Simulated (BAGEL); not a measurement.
**HF/6-31G(d) (density fitting with cc-pvqz-jkfit, spherical functions) run of SiN2H5OF (SMILES N[Si](N)(O)F)**

Aim: the vertical singlet–triplet gap of SiN2H5OF at HF/6-31G* (density fitting with cc-pvqz-jkfit, spherical functions), from 2 runs. 

The results are computed with BAGEL 1.2.2.

## (1) The molecule

SiN2H5OF has 10 atoms, charge 0, and is taken as a singlet. SMILES: `N[Si](N)(O)F`. The coordinates come from a PBE0-D4/def2-TZVP relaxation. This is one conformer, not always the lowest.

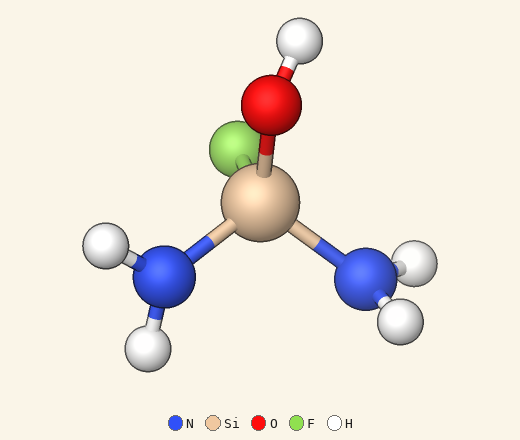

Viewed from a chosen angle; nitrogen blue, silicon light orange, oxygen red, fluorine green, hydrogen white.

## (2) The energy at HF/6-31G(d) (density fitting with cc-pvqz-jkfit, spherical functions)

Contents of hf.json:

```json
{ "bagel" : [

{
  "title" : "molecule",
  "basis" : "6-31gs.json",
  "df_basis" : "cc-pvqz-jkfit",
  "angstrom" : "true",
  "geometry" : [
    { "atom" : "N", "xyz" : [      -0.415800,       1.495400,      -0.024800 ] },
    { "atom" : "Si", "xyz" : [       0.063400,      -0.096400,      -0.298300 ] },
    { "atom" : "N", "xyz" : [      -0.488700,      -1.065100,       0.977800 ] },
    { "atom" : "O", "xyz" : [       1.671000,       0.022600,      -0.585100 ] },
    { "atom" : "F", "xyz" : [      -0.553900,      -0.827100,      -1.586600 ] },
    { "atom" : "H", "xyz" : [      -1.328300,       1.723100,       0.327300 ] },
    { "atom" : "H", "xyz" : [       0.046600,       2.272000,      -0.464100 ] },
    { "atom" : "H", "xyz" : [      -0.741200,      -2.027100,       0.831100 ] },
    { "atom" : "H", "xyz" : [      -0.238900,      -0.873700,       1.932500 ] },
    { "atom" : "H", "xyz" : [       2.068800,      -0.674900,      -1.106900 ] }
  ]
},

{
  "title" : "hf"
},

{
  "title" : "print",
  "file" : "orbitals.molden",
  "orbitals" : "true"
}

]}
```

The basis set 6-31G* is read from a file made from the Basis Set Exchange's data (not shown).

Started as:

```
$ BAGEL_NUM_THREADS=1 BAGEL hf.json > hf.out
```

The program printed:

```text
* using 1 threads per process

  ===============================================================
  ===============================================================

  *** Geometry ***

  { "atom" : "N", "xyz" : [     -0.785748,      2.825896,     -0.046865 ] },
  { "atom" : "Si", "xyz" : [      0.119809,     -0.182170,     -0.563705 ] },
  { "atom" : "N", "xyz" : [     -0.923509,     -2.012747,      1.847774 ] },
  { "atom" : "O", "xyz" : [      3.157732,      0.042708,     -1.105679 ] },
  { "atom" : "F", "xyz" : [     -1.046719,     -1.562992,     -2.998239 ] },
  { "atom" : "H", "xyz" : [     -2.510123,      3.256187,      0.618507 ] },
  { "atom" : "H", "xyz" : [      0.088061,      4.293458,     -0.877022 ] },
  { "atom" : "H", "xyz" : [     -1.400665,     -3.830664,      1.570551 ] },
  { "atom" : "H", "xyz" : [     -0.451456,     -1.651054,      3.651896 ] },
  { "atom" : "H", "xyz" : [      3.909465,     -1.275376,     -2.091738 ] },

  Number of auxiliary basis functions:      827

  Since a DF basis is specified, we compute 2- and 3-index integrals:
    o Being stored without compression. Storage requirement is 0.047 GB

  Number of basis functions:       84
  Number of electrons      :       50

    * METHOD: MOLECULE                             1.03

  *** RHF ***

  === Nuclear Repulsion ===
   266.0847175241

      * DIIS with orbital gradients will be used.

  === RHF iteration (6-31gs.json) ===
      0       -574.82776858          0.02653014           0.20
      1       -575.10206188          0.01427928           0.18
      2       -575.20574365          0.00130431           0.18
      3       -575.20672447          0.00043151           0.20
      4       -575.20682464          0.00007151           0.18
      5       -575.20682835          0.00001224           0.18
      6       -575.20682854          0.00000460           0.19
      7       -575.20682856          0.00000179           0.17
      8       -575.20682856          0.00000040           0.19
      9       -575.20682857          0.00000016           0.19
     10       -575.20682857          0.00000006           0.21
     11       -575.20682857          0.00000002           0.18
     12       -575.20682857          0.00000001           0.17
    * SCF iteration converged.

    * Permanent dipole moment:
           (    0.004082,     0.190660,    -0.410804) a.u.

    * METHOD: HF                                   2.86

    * METHOD: PRINT                                0.04

  ===============================================================
```

It took 4.8 s on 1 thread of AMD EPYC 7R43 (Zen 3), shared host; peak memory 0.18 GiB.

## (3) The triplet

Contents of job.json:

```json
{ "bagel" : [

{
  "title" : "molecule",
  "basis" : "6-31gs.json",
  "df_basis" : "cc-pvqz-jkfit",
  "angstrom" : "true",
  "geometry" : [
    { "atom" : "N", "xyz" : [   -0.415800,    1.495400,   -0.024800 ] },
    { "atom" : "Si", "xyz" : [    0.063400,   -0.096400,   -0.298300 ] },
    { "atom" : "N", "xyz" : [   -0.488700,   -1.065100,    0.977800 ] },
    { "atom" : "O", "xyz" : [    1.671000,    0.022600,   -0.585100 ] },
    { "atom" : "F", "xyz" : [   -0.553900,   -0.827100,   -1.586600 ] },
    { "atom" : "H", "xyz" : [   -1.328300,    1.723100,    0.327300 ] },
    { "atom" : "H", "xyz" : [    0.046600,    2.272000,   -0.464100 ] },
    { "atom" : "H", "xyz" : [   -0.741200,   -2.027100,    0.831100 ] },
    { "atom" : "H", "xyz" : [   -0.238900,   -0.873700,    1.932500 ] },
    { "atom" : "H", "xyz" : [    2.068800,   -0.674900,   -1.106900 ] }
  ]
},
{
  "title" : "uhf",
  "charge" : 0,
  "nopen" : 2
},
{
  "title" : "print",
  "file" : "orbitals.molden",
  "orbitals" : "true"
}

]}
```

The basis set 6-31G* is read from a file made from the Basis Set Exchange's data (not shown).

Started as:

```
$ BAGEL_NUM_THREADS=1 BAGEL job.json > job.out
```

The program printed:

```text
* using 1 threads per process

  ===============================================================
  ===============================================================

  *** Geometry ***

  { "atom" : "N", "xyz" : [     -0.785748,      2.825896,     -0.046865 ] },
  { "atom" : "Si", "xyz" : [      0.119809,     -0.182170,     -0.563705 ] },
  { "atom" : "N", "xyz" : [     -0.923509,     -2.012747,      1.847774 ] },
  { "atom" : "O", "xyz" : [      3.157732,      0.042708,     -1.105679 ] },
  { "atom" : "F", "xyz" : [     -1.046719,     -1.562992,     -2.998239 ] },
  { "atom" : "H", "xyz" : [     -2.510123,      3.256187,      0.618507 ] },
  { "atom" : "H", "xyz" : [      0.088061,      4.293458,     -0.877022 ] },
  { "atom" : "H", "xyz" : [     -1.400665,     -3.830664,      1.570551 ] },
  { "atom" : "H", "xyz" : [     -0.451456,     -1.651054,      3.651896 ] },
  { "atom" : "H", "xyz" : [      3.909465,     -1.275376,     -2.091738 ] },

  Number of auxiliary basis functions:      827

  Since a DF basis is specified, we compute 2- and 3-index integrals:
    o Being stored without compression. Storage requirement is 0.047 GB

  Number of basis functions:       84
  Number of electrons      :       50

    * METHOD: MOLECULE                             1.05

  *** Open-shell HF ***

  === Nuclear Repulsion ===
   266.0847175241

      * DIIS with orbital gradients will be used.

  === UHF iteration (6-31gs.json) ===
      0       -574.52771855          0.04877462           0.36
      1       -574.78410182          0.03100446           0.38
      2       -574.87886852          0.01963998           0.37
      3       -574.93632441          0.00212731           0.42
      4       -574.94415753          0.00121139           0.45
      5       -574.94673888          0.00065732           0.38
      6       -574.94772104          0.00027337           0.39
      7       -574.94796245          0.00015188           0.36
      8       -574.94802370          0.00007783           0.36
      9       -574.94804119          0.00003679           0.38
     10       -574.94804404          0.00001956           0.36
     11       -574.94804480          0.00001042           0.36
     12       -574.94804500          0.00000535           0.36
     13       -574.94804505          0.00000277           0.34
     14       -574.94804506          0.00000143           0.36
     15       -574.94804506          0.00000095           0.36
     16       -574.94804506          0.00000064           0.42
     17       -574.94804506          0.00000044           0.36
     18       -574.94804507          0.00000031           0.35
     19       -574.94804507          0.00000019           0.35
     20       -574.94804507          0.00000013           0.38
     21       -574.94804507          0.00000009           0.39
     22       -574.94804507          0.00000004           0.34
     23       -574.94804507          0.00000003           0.35
     24       -574.94804507          0.00000002           0.36
     25       -574.94804507          0.00000001           0.39
     26       -574.94804507          0.00000001           0.36
    * SCF iteration converged.

    * S^2 (UHF) is 2.0071

    * Permanent dipole moment:
           (    0.116186,    -0.377520,     0.045152) a.u.

    * METHOD: UHF                                 10.46

    * METHOD: PRINT                                0.04

  ===============================================================
```

Run time: 12 s. Hardware: 1 thread of AMD EPYC 7R43 (Zen 3), shared host; peak memory 0.18 GiB.

## (4) Results

At HF/6-31G* (density fitting with cc-pvqz-jkfit, spherical functions):

| quantity | value |
| --- | --- |
| singlet: total energy | -575.20683 Eh |
| singlet: dipole moment | 1.15 D |
| singlet: HOMO energy | -11.22 eV |
| singlet: LUMO energy | 5.22 eV |
| singlet: HOMO–LUMO gap | 16.43 eV |
| triplet: total energy | -574.94805 Eh |
| triplet: dipole moment | 1.01 D |
| triplet: ⟨S²⟩ | 2.007 |
| vertical energy of the triplet above the singlet | 7.042 eV |

**Reading.** At this shape the triplet lies 7.04 eV (162 kcal/mol) above the singlet.
